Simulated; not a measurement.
# InTe2 (built on the sites of a database entry of BiO2): phonons and vibrational spectra

Task: relax InTe2 (built on the sites of a database entry of BiO2), then find its harmonic phonons.

Program: an electronic-structure code. Level of theory: DFT PBE+D3(BJ), scalar-relativistic, plane waves, PAW. Results are calculated unless marked as measured.

The structure was built from a prototype and need not be the compound's stable phase.

## 1. The structure

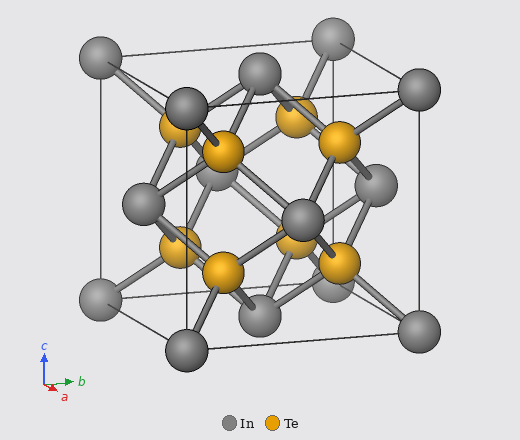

The starting structure, seen from a free direction (indium grey, tellurium orange). This picture shows the conventional cell, with its axes. Some periodic images of atoms are drawn too.

## 2. Rough relaxation

A rough relaxation comes first, because large forces or stress need no tight tolerances yet.

The input, input.yaml:

```yaml
crystal:
  lattice:
    - [0.0, 3.37017, 3.37017]
    - [3.37017, 0.0, 3.37017]
    - [3.37017, 3.37017, 0.0]
  atoms:
    - { symbol: In, position: [0.0, 0.0, 0.0] }
    - { symbol: Te, position: [0.75, 0.75, 0.75] }
    - { symbol: Te, position: [0.25, 0.25, 0.25] }
kpoints:
  mp_grid: { grid: [6, 6, 6] }
hamiltonian:
  xc: pbe
  dispersion: d3bj
scf:
  occupations: { method: gaussian, width: 0.1 }
output:
  forces: true
  stress: true
  eigenvalues: true
relax:
  adjacent_minimum: "off"
  f_tol: 0.05
  max_steps: 80
  cell: { stress_tol: 0.5 }
```

Started as:

```sh
> dft run input.yaml --threads 8 --pin off --max-ram 14336MiB --backend cpu --events-out ev --progress --plain --runs-dir out
```

Numbers of over 12 decimals in the logs are rounded to 6 here.

Log:

```text
The last accepted step is kept in <dir> (removed where the run ends without a failure and the disk answers)
Engine: dft, x86_64-unknown-linux-gnu
Pseudopotentials: kind: paw
Pseudopotential: In, paw, valence charge 13, recommended cutoff 420 eV (normal), In.paw
Pseudopotential: Te, paw, valence charge 16, recommended cutoff 420 eV (normal), Te.paw
Functional definition: PBE
  parameter kappa = 0.804
[...]
F+E_penalty+E_count = -19558.44983707 eV   max|allowed force component| = 9.830e-18 eV/Å   (the final SCF, on the basis selected at the relaxed cell)
  cell:  # Å, volume = 94.9574 Å³
    - [0, 3.621037, 3.621037]
    - [3.621037, 0, 3.621037]
    - [3.621037, 3.621037, 0]
  atoms:
    - { symbol: In, position: [0, 0, 0] }
    - { symbol: Te, position: [0.750000, 0.75, 0.750000] }
    - { symbol: Te, position: [0.250000, 0.25, 0.25] }
[key lines of the parts left out:]
SCF converged after 5 iterations
Free energy (F): -19558.449837 eV
Fermi energy:    8.969597 eV
P = ⅓ Tr σ = 0.1575 GPa (1.575 kbar)
```

Elapsed: 1.6 s, on 8 threads of Intel Xeon Platinum 8488C (Sapphire Rapids), shared host; peak memory 0.55 GiB.

Relaxation path:

```csv
step,energy less that of the first step (eV),largest force component (eV/Å),pressure (GPa),volume (Å³)
1,0.0000,0.0000,16.34,76.56
2,-0.6880,0.0000,4.34,88.00
3,-0.7701,0.0000,1.14,93.02
4,-0.7774,0.0000,0.14,94.96
5*,-0.7810,0.0000,0.16,94.96
```

Relaxation steps marked * repeat the geometry before them on a plane-wave basis chosen anew for their cell, so energy and pressure can jump there.

The run keeps the 48 symmetry operations that it works with, so distortions that break them were not tested.

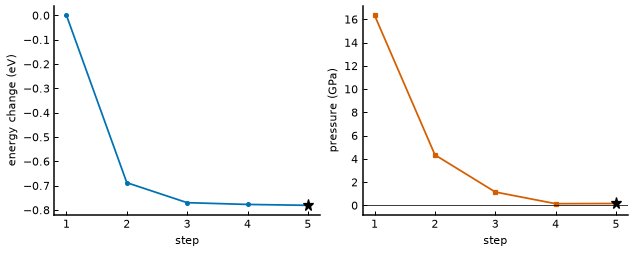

Energy and pressure along the relaxation. Stars mark steps on a basis chosen anew.

```csv
"conventional cell, symmetrised",before,after,change
a (Å),6.740,7.242,+7.4 %
b (Å),6.740,7.242,+7.4 %
c (Å),6.740,7.242,+7.4 %
volume (Å³/atom),25.52,31.65,+24.0 %
```

Final coordinates:

```cif
data_structure
_symmetry_space_group_name_H-M 'P 1'
_symmetry_Int_Tables_number 1
_cell_length_a 5.1209
_cell_length_b 5.1209
_cell_length_c 5.1209
_cell_angle_alpha 60.000
_cell_angle_beta 60.000
_cell_angle_gamma 60.000
_cell_volume 94.96
loop_
_atom_site_label
_atom_site_type_symbol
_atom_site_fract_x
_atom_site_fract_y
_atom_site_fract_z
_atom_site_occupancy
In1 In 0.00000 0.00000 0.00000 1
Te2 Te 0.75000 0.75000 0.75000 1
Te3 Te 0.25000 0.25000 0.25000 1
```

This step gave:

```
pressure          : 0.1575 GPa
volume per atom   : 31.65 Å³
gap on the k-mesh : 0 eV
```

In this step the volume went from 25.52 to 31.65 Å³/atom.

## 3. Relaxation

The cell and atoms are relaxed, since residual forces and stress would shift the frequencies.

The input, input.yaml:

```yaml
crystal:
  lattice:
    - [0.0, 3.6210372163, 3.6210372163]
    - [3.6210372163, 0.0, 3.6210372163]
    - [3.6210372163, 3.6210372163, 0.0]
  atoms:
    - { symbol: In, position: [0.0, 0.0, 0.0] }
    - { symbol: Te, position: [0.75, 0.75, 0.75] }
    - { symbol: Te, position: [0.25, 0.25, 0.25] }
kpoints:
  mp_grid: { grid: [10, 10, 10] }
hamiltonian:
  xc: pbe
  dispersion: d3bj
scf:
  occupations: { method: gaussian, width: 0.1 }
output:
  forces: true
  stress: true
  eigenvalues: true
  write_density: true
  write_potential: true
  elf: true
  volumetric_format: npy
relax:
  adjacent_minimum: "off"
  f_tol: 0.005
  max_steps: 80
  cell: { stress_tol: 0.05 }
```

Log:

```text
[...]
Crystal: 3 atoms, lattice volume = 94.957 Å³
Basis set: ecut = 420 eV, 1837 PW (Γ), exchange–correlation on 72×72×72 points (8 copies of the dense FFT grid, shifted against one another)
Bands: 27, of which v1, the nominal top of the filled ones, is band 23 counted from 1 (22 counted from 0)
Symmetry: 48 space group operations
[...]
k-points: 47 of 1000
[...]
SCF iter   1: F=—  HF=-19558.445114 eV  |F-HF|=—  |Δ(HF+E_count)|=         —  Δρ=2.07e-3  dr2=9.11e-3  ethr=1.77e-3  ⟨swp⟩=6.2  Hψ=5528  notcnv=0
[...]
SCF iter   7: F=-19558.442131 eV  HF=-19558.442131 eV  |F-HF|=2.18e-9  |Δ(HF+E_count)|=   1.34e-8  Δρ=2.10e-6  dr2=2.72e-9  ethr=2.22e-10  ⟨swp⟩=10.0  Hψ=8644  notcnv=0
SCF 1 converged in 7 iterations: F = -19558.442131 eV  dr2 = 2.72e-9
[...]
relax step   1: F+E_penalty+E_count = -19558.44213091 eV  Δ(F+E_penalty+E_count) = +0.000e0 eV  max|allowed force component| = 2.698e-18 eV/Å  Δτ_max = 0.0000 Å  P = +0.106 GPa  Ω = 94.957 Å³  (7 SCF iters, dr2 threshold 1.00e-7 eV, accepted)
Crystal: 3 atoms, lattice volume = 95.242 Å³
[...]
SCF iter   4: F=-19558.442148 eV  HF=-19558.442148 eV  |F-HF|=4.69e-10  |Δ(HF+E_count)|=   6.97e-8  Δρ=2.73e-6  dr2=7.08e-9  ethr=6.29e-11  ⟨swp⟩=7.6  Hψ=8808  notcnv=0
SCF 2 converged in 4 iterations: F = -19558.442148 eV  dr2 = 7.08e-9
relax step   2: F+E_penalty+E_count = -19558.44214753 eV  Δ(F+E_penalty+E_count) = -1.662e-5 eV  max|allowed force component| = 2.621e-17 eV/Å  Δτ_max = 0.0000 Å  P = -0.025 GPa  Ω = 95.242 Å³  energy of the carried Pulay correction = -5.522e-5 eV  (4 SCF iters, dr2 threshold 2.83e-8 eV, accepted)
[...]
SCF iter   1: F=—  HF=-19558.442192 eV  |F-HF|=—  |Δ(HF+E_count)|=         —  Δρ=3.54e-6  dr2=6.21e-9  ethr=3.05e-7  ⟨swp⟩=3.0  Hψ=8838  notcnv=0
eigensolver tolerance schedule: the retry pair's looser diagonalisation over-reported the residual by 22126.79 of it (diagonalisation noise at an unbounded share of the residual, at the tolerance the schedule requests for it); recorded, not acted on — ethr = c·dr2/N_el stays at c = 1.0e-1
[...]
SCF iter   2: F=—  HF=-19558.442194 eV  |F-HF|=—  |Δ(HF+E_count)|=   2.48e-6  Δρ=9.43e-7  dr2=8.19e-10  ethr=1.38e-11  ⟨swp⟩=3.3  Hψ=3358  notcnv=0
[...]
SCF iter   5: F=-19558.442194 eV  HF=-19558.442194 eV  |F-HF|=0.00e0  |Δ(HF+E_count)|=  3.64e-12  Δρ=5.42e-8  dr2=1.84e-12  ethr=1.00e-12  ⟨swp⟩=6.9  Hψ=6063  notcnv=0
SCF 3 converged in 5 iterations: F = -19558.442194 eV  dr2 = 1.84e-12
relax step   3: F+E_penalty+E_count = -19558.44219418 eV  Δ(F+E_penalty+E_count) = -4.665e-5 eV  max|allowed force component| = 2.467e-17 eV/Å  Δτ_max = 0.0000 Å  P = -0.025 GPa  Ω = 95.242 Å³  stress off target by 2.53e-2 GPa  SCF on the basis re-selected at this cell (its energy is not comparable with the rows above)  (5 SCF iters)
[...]
SCF converged after 5 iterations
Free energy (F): -19558.442194 eV
[...]
Internal energy: -19558.426682 eV  (E = F + TS)
E sigma→0 (E₀):  -19558.434438 eV
Entropy (-TS):   -0.015512 eV (-5.171 meV/atom)
Fermi energy:    8.912323 eV
[...]
--- Stress (GPa, compression-positive) ---
       -0.025254      -0.000000      -0.000000
       -0.000000      -0.025254      -0.000000
       -0.000000      -0.000000      -0.025254
  P = ⅓ Tr σ = -0.0253 GPa (-0.253 kbar)
--- Band table (eV; the first three rows and the last of 47) ---
  k-point 0: bands = [... 19 lower, 6.1163, 6.7712, 7.8441, 7.8441, 7.8441, 10.8383, 10.8383, 10.8383]
  k-point 1: bands = [... 19 lower, 6.0905, 6.4059, 7.7628, 7.7628, 8.6201, 10.9356, 10.9437, 10.9437]
  k-point 2: bands = [... 19 lower, 6.0366, 6.3713, 7.5390, 7.5390, 9.4786, 11.2987, 11.2987, 11.5603]
  k-point 46: bands = [... 19 lower, 5.7840, 7.1210, 8.8865, 9.6391, 9.8210, 12.1023, 13.5495, 13.9743]
--- Relaxed structure (2 steps of the walk, 2 accepted, 1 SCFs on fresh bases) ---
[...]
cell:  # Å, volume = 95.2422 Å³
    - [0, 3.624654, 3.624654]
    - [3.624654, 0, 3.624654]
    - [3.624654, 3.624654, 0]
  atoms:
    - { symbol: In, position: [0, 0, 0] }
    - { symbol: Te, position: [0.750000, 0.750000, 0.750000] }
    - { symbol: Te, position: [0.250000, 0.250000, 0.250000] }
```

The job ended after 2.2 s (8 threads; peak memory 0.62 GiB; 14 s of CPU time).

Little changed from the start: no atom moved by 0.005 Å and no cell edge by 0.1 %.

Numbers from this step:

```
pressure        : -0.02525 GPa
volume per atom : 31.75 Å³
```

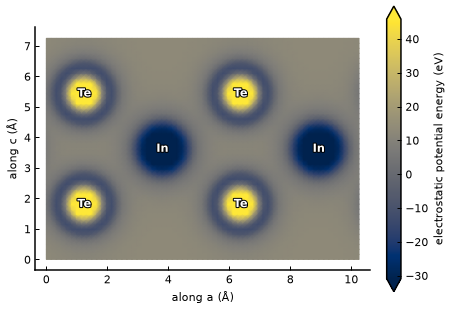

Electrostatic potential energy in the ac plane of a cell with a along [110], b along [-110] and c along [001] of the cube at fractional y = 0.000, with atoms of In and Te within 0.2 Å of it. With pseudopotentials it is smooth inside the atoms' cores, unlike the true potential. The map starts off the cell's origin, so that atoms lie inside it.

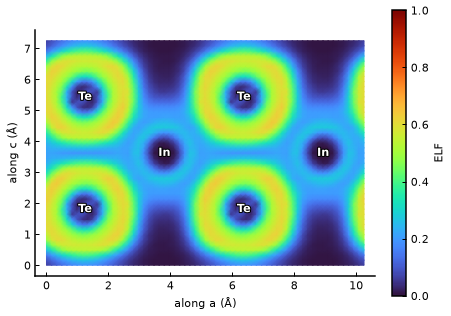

ELF in the ac plane of a cell with a along [110], b along [-110] and c along [001] of the cube at fractional y = 0.000, with atoms of In and Te within 0.2 Å of it. It is the smooth field of the valence electrons, not physical close to the nuclei. The map starts off the cell's origin, so that atoms lie inside it.

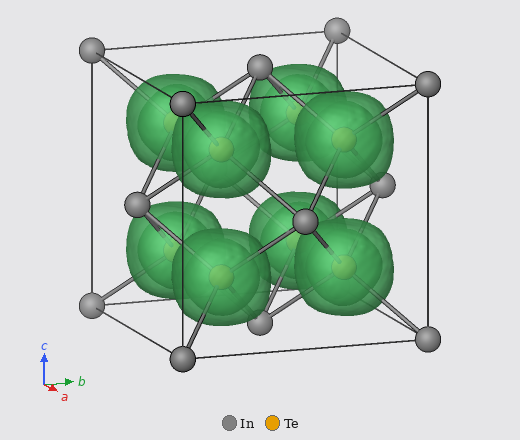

Surface of ELF = 0.55.

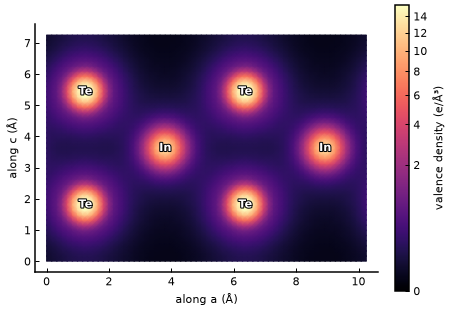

Valence density in the ac plane of a cell with a along [110], b along [-110] and c along [001] of the cube at fractional y = 0.000, with atoms of In and Te within 0.2 Å of it. It is the smooth field of the valence electrons, not physical close to the nuclei. The map starts off the cell's origin, so that atoms lie inside it. The colour scale is stretched toward low values.

In this step the volume went from 31.65 to 31.75 Å³/atom.

## 4. Relaxing to small forces for the phonons

Phonons need a cell at rest on their own settings, so the relaxation is repeated with tight tolerances on forces and stress, using the mesh and the filling of the phonon run that follows.

The input, input.yaml:

```yaml
crystal:
  lattice:
    - [0.0, 3.6246535423, 3.6246535423]
    - [3.6246535423, 0.0, 3.6246535423]
    - [3.6246535423, 3.6246535423, 0.0]
  atoms:
    - { symbol: In, position: [0.0, 0.0, 0.0] }
    - { symbol: Te, position: [0.75, 0.75, 0.75] }
    - { symbol: Te, position: [0.25, 0.25, 0.25] }
kpoints:
  mp_grid: { grid: [12, 12, 12] }
hamiltonian:
  xc: pbe
  dispersion: d3bj
scf:
  occupations: { method: methfessel_paxton, width: 0.2 }
output:
  forces: true
  stress: true
  eigenvalues: true
relax:
  adjacent_minimum: "off"
  f_tol: 0.001
  max_steps: 60
  cell: { stress_tol: 0.01 }
```

Log:

```text
[...]
Crystal: 3 atoms, lattice volume = 95.242 Å³
Basis set: ecut = 420 eV, 1837 PW (Γ), exchange–correlation on 72×72×72 points (8 copies of the dense FFT grid, shifted against one another)
Bands: 27, of which v1, the nominal top of the filled ones, is band 23 counted from 1 (22 counted from 0)
Symmetry: 48 space group operations
[...]
k-points: 72 of 1728
[...]
--- Relaxed structure (1 steps of the walk, 1 accepted, 1 SCFs on fresh bases) ---
[...]
cell:  # Å, volume = 95.2422 Å³
    - [0.0, 3.6246535423, 3.6246535423]
    - [3.6246535423, 0.0, 3.6246535423]
    - [3.6246535423, 3.6246535423, 0.0]
  atoms:
    - { symbol: In, position: [0.0, 0.0, 0.0] }
    - { symbol: Te, position: [0.750000, 0.750000, 0.750000] }
    - { symbol: Te, position: [0.250000, 0.250000, 0.250000] }
[key lines of the parts left out:]
SCF converged after 6 iterations
Free energy (F): -19558.430834 eV
Fermi energy:    8.902955 eV
P = ⅓ Tr σ = 0.0019 GPa (0.019 kbar)
```

Elapsed: 2.1 s, on 8 threads; peak memory 0.65 GiB; 14 s of CPU time.

Little changed from the start: no atom moved by 0.005 Å and no cell edge by 0.1 %.

Numbers from this step:

```
pressure : 0.001908 GPa
```

The forces vanish by symmetry and the pressure is 0.002 GPa, within the tolerances set. The cell now holds 31.75 Å³/atom.

## 5. Zone-centre response

The zone centre comes first: it holds the modes that light can see, as far as symmetry allows. No field response is asked, since the mesh shows no gap.

input.yaml: that of step 4 with these lines changed.

```diff
@@ -17,9 +17,4 @@
 output:
-  forces: true
-  stress: true
   eigenvalues: true
-relax:
-  adjacent_minimum: "off"
-  f_tol: 0.001
-  max_steps: 60
-  cell: { stress_tol: 0.01 }
+phonons:
+  method: dfpt
```

Log:

```text
zone centre: on kpoints.mp_grid the ground state, and the responses unless they are solved on pairs of k-points, stand on 163 of the mesh's 1728 k-points, reduced under 8 symmetry operations, with k and −k counted as one. Each operation leaves every solved displacement unchanged or reverses it
[...]
Crystal: 3 atoms, lattice volume = 95.242 Å³
Basis set: ecut = 420 eV, 1837 PW (Γ), exchange–correlation on 72×72×72 points (8 copies of the dense FFT grid, shifted against one another)
Bands: 27, of which v1, the nominal top of the filled ones, is band 23 counted from 1 (22 counted from 0)
Symmetry: 48 space group operations
k-points: 163 of 1728 (irreducible under 8 space group operations, time reversal used)
[...]
SCF iter   1: F=—  HF=-19558.434353 eV  |F-HF|=—  |Δ(HF+E_count)|=         —  Δρ=2.28e-3  dr2=1.13e-2  ethr=1.77e-3  ⟨swp⟩=5.9  Hψ=18504  notcnv=0
[...]
SCF iter   9: F=-19558.430834 eV  HF=-19558.430834 eV  |F-HF|=3.64e-12  |Δ(HF+E_count)|=  9.46e-11  S|Δr|=    0.00e0  Δρ=3.28e-8  dr2=9.08e-13  ethr=1.00e-12  ⟨swp⟩=5.2  Hψ=23666  notcnv=0
SCF 1 converged in 9 iterations: F = -19558.430834 eV  dr2 = 9.08e-13
[...]
DFPT response loops at Γ: preconditioner auto → Kerker (q_TF=auto, 2.408 Å⁻¹) (partly filled bands, converged f_vac=0.066); β = 1.00, the filter's whole step (`scf.mixing.beta` (0.50) is not read by the response loops under this deck's `scf.mixing.preconditioner`; to damp them name `kerker` or `kerker_dos`, under which they read `scf.mixing.beta`, and type it under 1.00, their step now; both keys bind the ground state too); Broyden in place of MSR1
SCF converged after 9 iterations
[...]
Free energy (F): -19558.430834 eV
[...]
Internal energy: -19558.429184 eV  (E = F + TS)
E sigma→0 (E₀):  -19558.430421 eV
Entropy (-TS):   -0.001650 eV (-0.550 meV/atom)
Fermi energy:    8.902955 eV
[...]
--- Band table (eV; the first three rows and the last of 163) ---
  k-point 0: bands = [... 19 lower, 6.1193, 6.7689, 7.8458, 7.8458, 7.8458, 10.8389, 10.8389, 10.8389]
  k-point 1: bands = [... 19 lower, 6.1009, 6.4431, 7.7893, 7.7893, 8.4478, 10.8991, 10.9108, 10.9108]
  k-point 2: bands = [... 19 lower, 6.0577, 6.3695, 7.6280, 7.6280, 9.2466, 11.1505, 11.1505, 11.2609]
  k-point 162: bands = [... 19 lower, 6.4200, 6.4200, 9.0157, 9.7319, 9.7320, 11.9101, 13.7801, 13.7801]
--- Phonons (Γ-DFPT): 2 representative perturbations + reference, on 163 of 1728 k-points (Σ response iterations 6) ---
  k mesh reduced under 8 symmetry operations, with k and −k counted as one. Each operation leaves every solved displacement unchanged or reverses it
  ASR residual: 2.646e-5 → 0.000e0 eV/Å²; symmetrization residual: 4.936e-5 eV/Å²
  pairwise dispersion correction: d3bj (s6 = 1.0, s8 = 0.7875, a1 = 0.4289, a2_bohr = 4.4407), with the weights of each atom's references fixed at the reference crystal's, and the forces and stress that the weights' published response gives there kept as a pressure on the atom's counted neighbours (hamiltonian.dispersion)
  ASR residual per site (eV/Å²): 2.65e-5 2.12e-5 2.12e-5
  Γ frequencies (cm⁻¹): 0.00 0.00 0.00 38.93 38.93 38.93 88.92 88.92 88.92
  non-analytic LO–TO correction: not included (Born effective charges unavailable; polar crystals: no LO–TO splitting at Γ)
```

It took 13 s on 8 threads; peak memory 1.7 GiB.

The column dr2 measures how far the density is from self-consistency, as an energy; F and HF (Harris–Foulkes) agree once it is small.

Numbers from this step:

```
sum-rule residual before enforcement                    : 2.65e-5 eV/Å²
point group                                             : m-3m
highest optical mode at the zone centre (no LO-TO term) : 88.92 cm⁻¹
lowest optical zone-centre mode                         : 38.93 cm⁻¹
```

Patterns of degenerate modes are one choice out of their space. Modes at Γ, with each element's share of the kinetic energy:

```csv
mode,frequency (cm⁻¹),symmetry,In %,Te %
1,0.0,acoustic,31,69
2,0.0,acoustic,31,69
3,0.0,acoustic,31,69
4,38.9,T2g,0,100
5,38.9,T2g,0,100
6,38.9,T2g,0,100
7,88.9,T1u,69,31
8,88.9,T1u,69,31
9,88.9,T1u,69,31
```

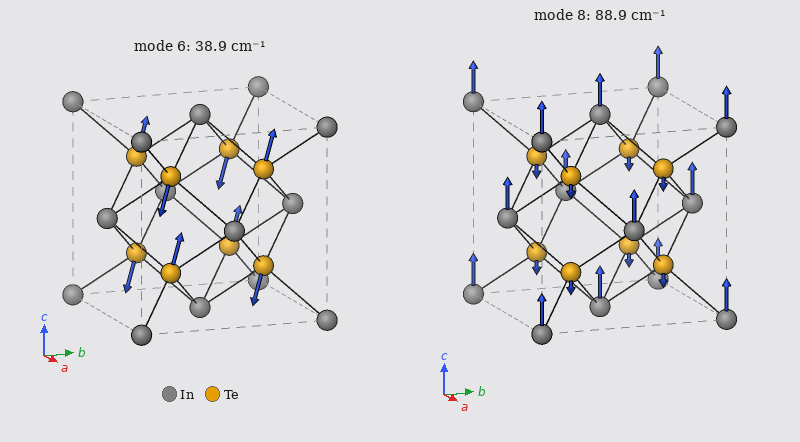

Displacement patterns of modes 6 and 8 at Γ; arrows are exaggerated. Some periodic images of atoms are drawn too.

Before it was imposed, the acoustic sum rule was missed by 2.6e-5 eV/Å². Small misses are needed for a sound result but don't prove that mesh and cutoff are converged. The lowest optical mode is real, 38.9 cm⁻¹.

[end of part 1 of 2]

[Logs are printed without paths, hosts, clocks, repeated set-up lines and the standing remarks that a program may print on its own settings, such as how far it seeks lower states.]

[Hosts, paths, dates, database ids (printed as entryN), source tags and the programs' standing remarks are cut or masked in the printed files.]
